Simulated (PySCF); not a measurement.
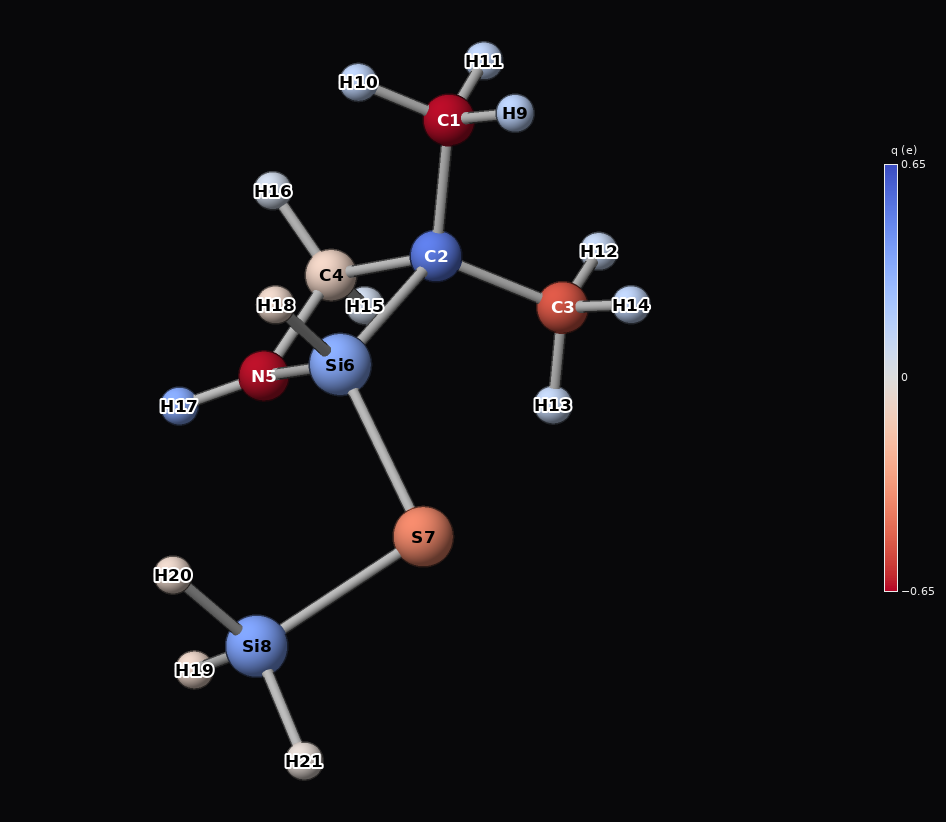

Atoms are coloured by their ESP-fitted charges. The geometry was computed by an optimisation with GFN2-xTB. No frequency run is at hand to confirm it as a minimum. Method: PBE0/pcSseg-1, gas phase (PySCF 2.14.0).

Q: Which atom carries the highest charge (most positive or least negative)?

A: C2 (0.50 e).

Q: And the lowest?

A: C1 (−0.64 e).

Give the ESP-fitted charges atom by atom.

| atom | value (e) |
| --- | --- |
| C1 | −0.64 |
| C2 | 0.50 |
| C3 | −0.50 |
| C4 | −0.09 |
| N5 | −0.63 |
| Si6 | 0.34 |
| S7 | −0.38 |
| Si8 | 0.37 |
| H9 | 0.15 |
| H10 | 0.15 |
| H11 | 0.14 |
| H12 | 0.11 |
| H13 | 0.12 |
| H14 | 0.14 |
| H15 | 0.07 |
| H16 | 0.06 |
| H17 | 0.34 |
| H18 | −0.08 |
| H19 | −0.07 |
| H20 | −0.07 |
| H21 | −0.04 |

The geometry is semi-empirical. Around Si such bond lengths and angles can be off by a tenth of an ångström or more and by several degrees, and values that hang on the shape move with them.

Run time: the PBE0/pcSseg-1 NMR shielding run behind this (21 atoms in its input) took 78 s on one thread of Arm Neoverse N1, with a peak memory of 1.1 GiB. The host was shared with other jobs, which can slow a run.
